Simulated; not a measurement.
# 1T-HgF₂ monolayer from above and from the side

1T-HgF₂ monolayer; a = 3.666 Å in the plane. Cell and atoms were relaxed with PBE with D3(BJ) dispersion.

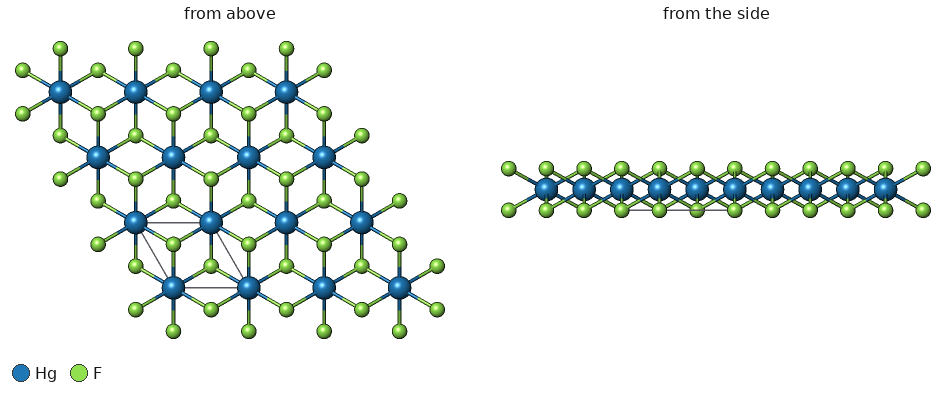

From bottom to top the planes hold F, Hg, F, and the layer measures 2.03 Å from the lowest to the highest nuclei. Each Hg has six F neighbours, 2.35 Å away.

The run (cell relaxation, PBE-D3(BJ), HgF2, 3 atoms, k-mesh 12×12×1, cutoff 420 eV) took 63 s on 2 threads of Intel Xeon Platinum 8488C (Sapphire Rapids), shared host.
